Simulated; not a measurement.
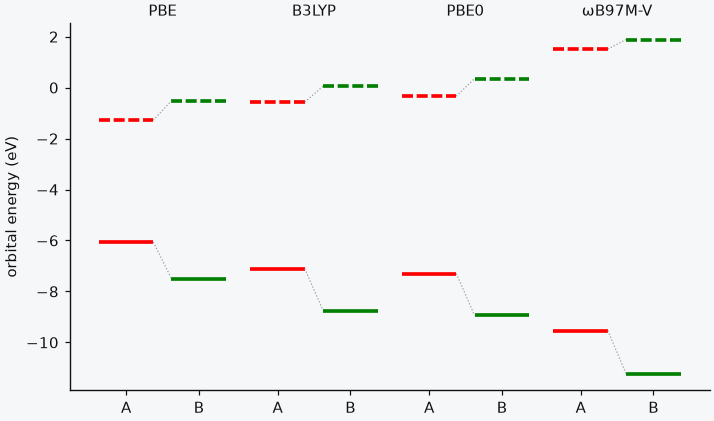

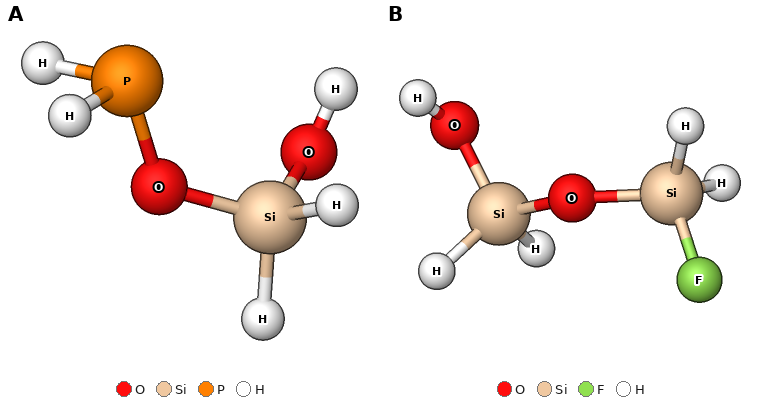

One change: A, SiPH₅O₂ (SMILES O[SiH2]OP), becomes B, Si₂H₅O₂F (SMILES O[SiH2]O[SiH2]F). PH₂ on O is replaced by SiH₂F (bound through Si). HOMO (solid) and LUMO (dashed) computed in def2-TZVPP at PBE0-D4/def2-TZVP geometries, both minima by their frequencies, gas phase. Empty levels above zero depend strongly on the basis.

> What does the change do to HOMO and LUMO?

PBE: the HOMO falls by 1.43 eV, the LUMO rises by 0.76 eV, and the separation goes from 4.78 to 6.98 eV. B3LYP: the HOMO falls by 1.64 eV, the LUMO rises by 0.61 eV, and the separation goes from 6.54 to 8.80 eV. PBE0: the HOMO falls by 1.64 eV, the LUMO rises by 0.69 eV, and the separation goes from 6.96 to 9.30 eV. ωB97M-V: the HOMO falls by 1.69 eV, the LUMO rises by 0.37 eV, and the separation goes from 11.06 to 13.11 eV.

> Do the functionals agree on the effect?

They agree on the direction for both levels; the HOMO shift lies between −1.69 and −1.43 eV and the LUMO shift between 0.37 and 0.76 eV, while the separations themselves differ by up to 6.3 eV between functionals.

Known limits of this run: one conformer of each flexible molecule.
